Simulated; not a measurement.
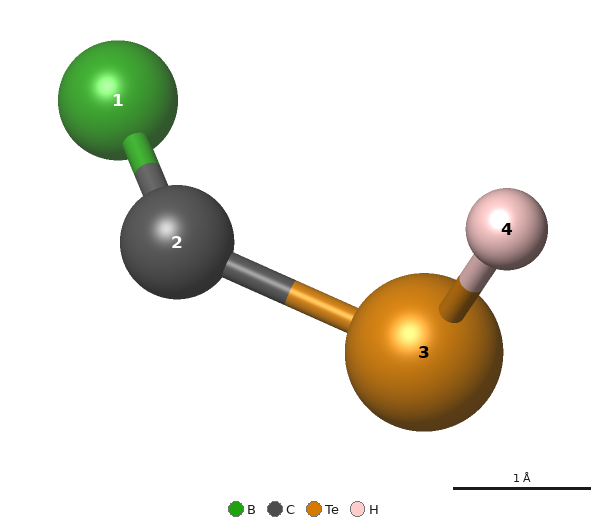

Numbered structure. The geometry was computed by an optimisation with PBE-D4/def2-SVP. No frequency run is at hand to confirm it as a minimum.

Give these bond angles: B1–C2–Te3, C2–Te3–H4.

| angle | degrees |
| --- | --- |
| B1–C2–Te3 | 128.8 |
| C2–Te3–H4 | 100.8 |

Time and hardware: the calculation behind this (4 atoms in its input) took 17 s of wall time on 2 threads of Arm Neoverse V1. The host was shared, and the program was a development build.
